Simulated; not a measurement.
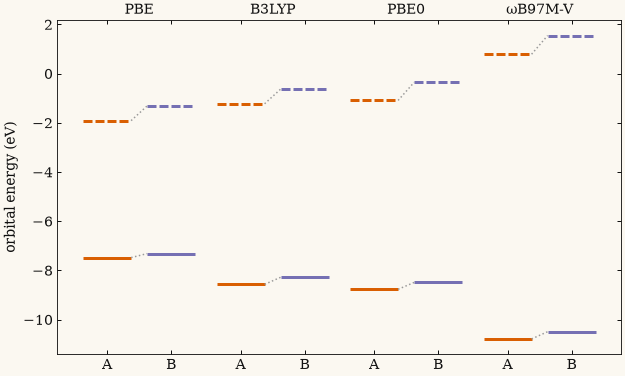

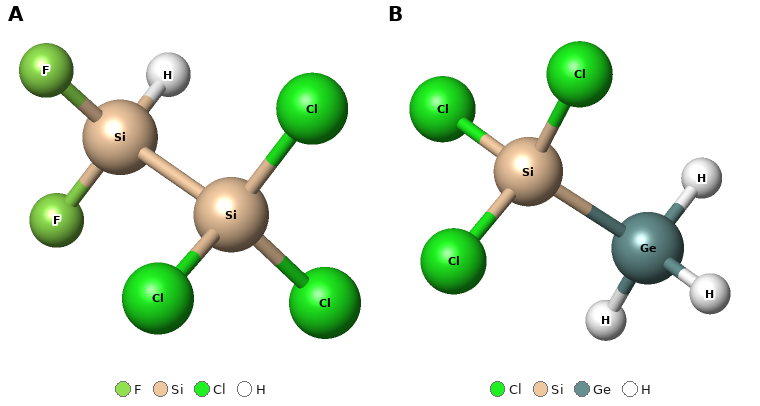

One change: A, Si₂HCl₃F₂ (SMILES F[SiH](F)[Si](Cl)(Cl)Cl), becomes B, GeSiH₃Cl₃ (SMILES Cl[Si](Cl)(Cl)[GeH3]). SiHF₂ (bound through Si) on Si is replaced by GeH₃. HOMO (solid) and LUMO (dashed) computed in def2-TZVPP at PBE0-D4/def2-TZVP geometries, both minima by their frequencies, gas phase. Empty levels above zero depend strongly on the basis.

What does the change do to HOMO and LUMO?

Answer. PBE: the HOMO rises by 0.16 eV, the LUMO rises by 0.60 eV, and the separation goes from 5.57 to 6.01 eV. B3LYP: the HOMO rises by 0.29 eV, the LUMO rises by 0.60 eV, and the separation goes from 7.34 to 7.65 eV. PBE0: the HOMO rises by 0.28 eV, the LUMO rises by 0.74 eV, and the separation goes from 7.68 to 8.14 eV. ωB97M-V: the HOMO rises by 0.29 eV, the LUMO rises by 0.76 eV, and the separation goes from 11.58 to 12.04 eV.

Do the functionals agree on the effect?

Answer. They agree on the direction for both levels; the HOMO shift lies between 0.16 and 0.29 eV and the LUMO shift between 0.60 and 0.76 eV, while the separations themselves differ by up to 6.0 eV between functionals.
